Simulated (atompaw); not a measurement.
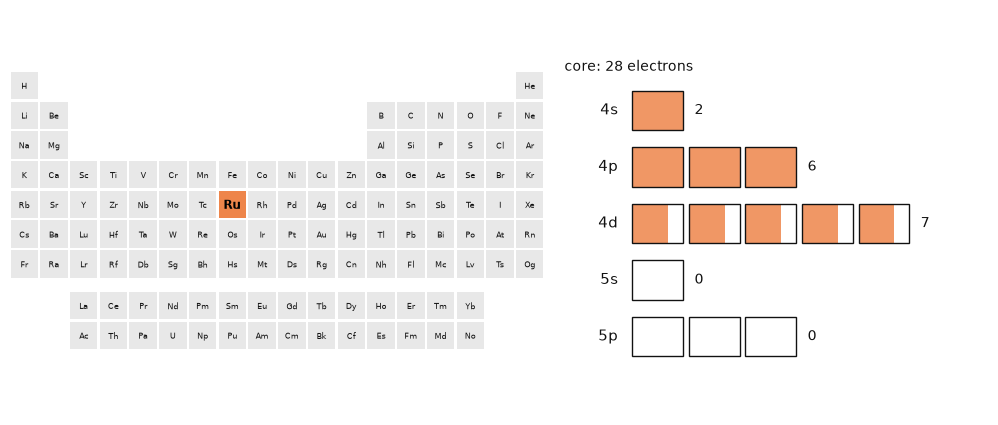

*Left, the place of ruthenium in the periodic table; right, the valence shells of the reference configuration: a box for each of the 2l + 1 orbitals, shaded by the share of the shell that is filled, with the electron count at the right.*

## Pseudopotential generation, with input and output: Ru

System: ruthenium (Ru, Z = 44), core [Ar] 3d10, reference valence 4s2 4p6 4d7 5s0 5p0 (an ion of charge +1), valence charge 16.
Method: PAW (atompaw) potential, PBE, scalar-relativistic, made with atompaw 4.2.0.5.

## The input
```
Ru 44
GGA-PBE scalarrelativistic loggrid 1500 logderivrange -8 5 326
5 5 4 0 0 0
5 0 0
5 1 0
4 2 7
0 0 0
c
c
c
v
v
c
c
v
v
c
v
3
2.20 1.85 2.05 2.00
n
n
y
3.45
n
y
0.15
y
1.45
n
custom rrkj gramschmidtortho sinc
4 0 troulliermartins
1.45
2.00
1.80
2.20
2.20
1.55
2.20
2.20
```

The lines that ask for output files, and the closing END, are left off the end of the input.

Launched with:
```bash
atompaw < Ru.input > Ru.log
```

## Log
```
 Completed calculations for Ru (AE)

 Exchange-correlation type: GGA, Perdew-Burke-Ernzerhof

 Radial integration grid is logarithmic
 r0 =   1.9588811E-04 h =   8.6190767E-03   n =      1500 rmax =   8.0000000E+01

 Scalar relativistic calculation

 AEatom converged in  37 iterations
   nz     =  44.00
   delta  =       3.271490240217E-15

 All Electron Orbital energies:
  n  l      occupancy      energy
  1  0      2.0000000E+00 -1.6129276E+03
  2  0      2.0000000E+00 -2.3236167E+02
  3  0      2.0000000E+00 -4.1361829E+01
  4  0      2.0000000E+00 -6.1572144E+00
  5  0      0.0000000E+00 -7.7140199E-01
  2  1      6.0000000E+00 -2.0815824E+02
  3  1      6.0000000E+00 -3.3407658E+01
  4  1      6.0000000E+00 -3.9581120E+00
  5  1      0.0000000E+00 -4.4979017E-01
  3  2      1.0000000E+01 -2.0610341E+01
  4  2      7.0000000E+00 -9.2190519E-01

 Total energy
   Total                    :    -9060.96928795399981

 ---
 Completed calculations for Ru (SC)

 Exchange-correlation type: GGA, Perdew-Burke-Ernzerhof

 Radial integration grid is logarithmic
 r0 =   1.9588811E-04 h =   8.6190767E-03   n =      1500 rmax =   8.0000000E+01

 Scalar relativistic calculation

 SCatom converged in   3 iterations
   nz     =  44.00
   delta  =       2.451605715293E-17

 Valence Electron Orbital energies:
  n  l      occupancy      energy
   4  0      2.0000000E+00 -6.1572144E+00
   5  0      0.0000000E+00 -7.7140199E-01
   4  1      6.0000000E+00 -3.9581120E+00
   5  1      0.0000000E+00 -4.4979017E-01
   4  2      7.0000000E+00 -9.2190519E-01

 Total energy
   Total                    :    -9060.96928795239000
   Valence                  :     -430.45448113756066

 PAW parameters:
       lmax =            3
         rc =    2.2175540972745260
        irc =         1084
   rc_shape =    1.8503719849694320
    rc_vloc =    2.0520227516439946
    rc_core =    2.0169494596853772
   Vloc: Norm-conserving Troullier-Martins with l= 4;e=   0.0000E+00
   Projector type: RRKJ pseudization + Gram-Schmidt ortho.
   Sinc^2 compensation charge shape zeroed at   1.8504E+00

 Number of basis functions     8
 No.   n  nodes  l      Energy         Cp coeff         Occ
  1    4    3    0   -0.6157214E+01  0.1000000E+01  0.2000000E+01
  2    5    4    0   -0.7714020E+00 -0.4226749E-01  0.0000000E+00
  3    4    2    1   -0.3958112E+01  0.1000000E+01  0.6000000E+01
  4    5    3    1   -0.4497902E+00  0.4193913E-01  0.0000000E+00
  5    4    1    2   -0.9219052E+00  0.1000000E+01  0.7000000E+01
  6  999    2    2    0.3450000E+01  0.1337676E+01  0.0000000E+00
  7  999    0    3    0.1500000E+00  0.1000000E+01  0.0000000E+00
  8  999    1    3    0.1450000E+01 -0.5573486E-01  0.0000000E+00

 Eigenvalues of overlap operator (in the basis of projectors):
    1       -1.39683004E-01
    2        7.91817494E-01
    3        1.46604405E+00
    4        5.60521784E+00
    5        9.22295206E+00
    6        1.12136680E+01
    7        1.09181957E+03
    8        1.04963881E+08

The overlap operator has at least one negative eigenvalue!
It might be not positive definite...
Program is stopping.
This probably means that your projectors are too similar
or that your PAW basis is incomplete.
Advice: try to change your input parameters (f.i. : reference energies).
```

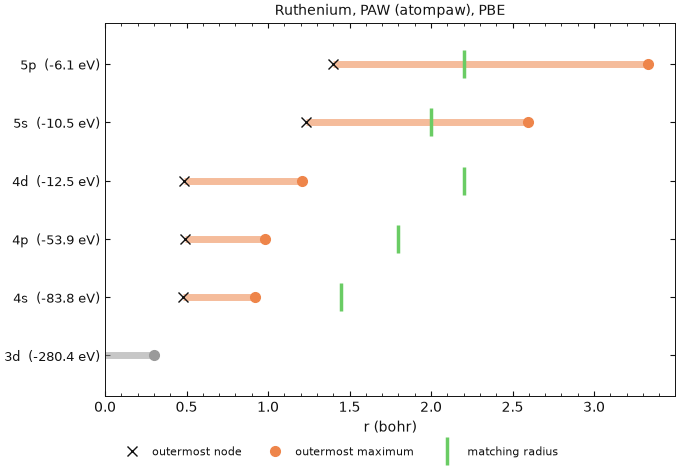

*Outer shells of the all-electron reference atom: each bar runs from the outermost node (or the nucleus) to the outermost maximum of u(r); the tick is the radius chosen for the pseudo-wave. Shells without a tick have no pseudo-wave of their own. Levels, nodes and maxima are from ld1.x, scalar-relativistic.*

- Radii against the shells: 4s: 1.45 bohr, outside the maximum; 4p: 1.80 bohr, outside the maximum; 4d: 2.20 bohr, outside the maximum; 5s: 2.00 bohr, between node and maximum; 5p: 2.20 bohr, between node and maximum.

## Outcome

- outcome: ended with an error
- hardware: 1 CPU thread, shared host
- wall time: 11 s

## What went wrong

The generator stopped with the message “atompaw: The overlap operator has at least one negative eigenvalue!”. In words: the overlap operator built from these waves and projectors is not positive definite.
